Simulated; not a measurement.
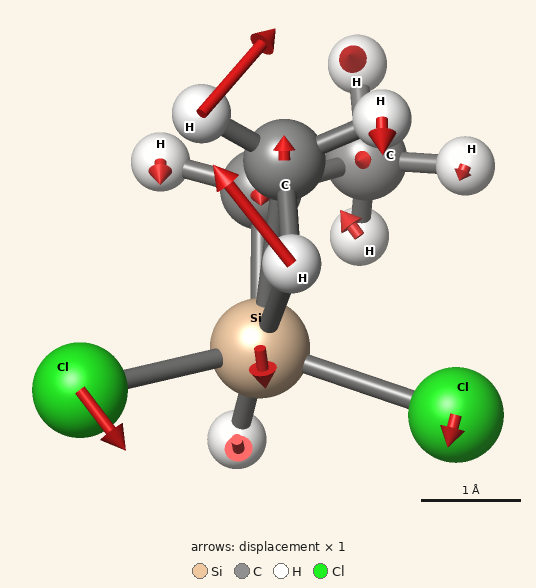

A relaxation of C$_{3}$H$_{8}$Cl$_{2}$Si (started from a transition state, displaced along its imaginary mode). The starting structure is drawn; red arrows show the displacements, at their true length. The two geometries are superimposed by the best rigid fit.

The picture is a ball-and-stick view, seen from a free direction.

Computed with RKS PBE0-D4/def2-TZVP. Set-up: force threshold 0.005 eV/Å; at most 200 steps.

Which element moves most?

Hydrogen: up to 1.32 Å, against 0.77 Å for chlorine.

What did the optimiser do to the structure, and how much energy did it gain?

The energy falls by 2.268 eV in 16 geometry steps. The largest force component goes from 3.3 to 0.0029 eV/Å. The atom that moves furthest after the best rigid fit is an H atom (1.32 Å). By element the largest moves are H 1.32 Å, Cl 0.77 Å, Si 0.49 Å, C 0.26 Å. Near-neighbour distances that change, for instance: H–Si 1.772 → 3.020 Å, C–Si 2.110 → 2.827 Å, C–H 1.240 → 1.092 Å, C–Si 1.720 → 1.865 Å. Bonds break: H–Si (1.77 → 3.02 Å). Bond angles that change, for instance: Si–C–C 81.5° → 112.6°, Cl–Si–Cl 129.9° → 108.6°, Cl–Si–H 95.1° → 107.3°.

Timing: the PBE0-D4/def2-TZVP run behind this (14 atoms in its input) took 46 s of wall time on one NVIDIA H100 GPU, with 2 threads (processor not recorded). The GPU was shared, so the time is rough. The program was a development build.
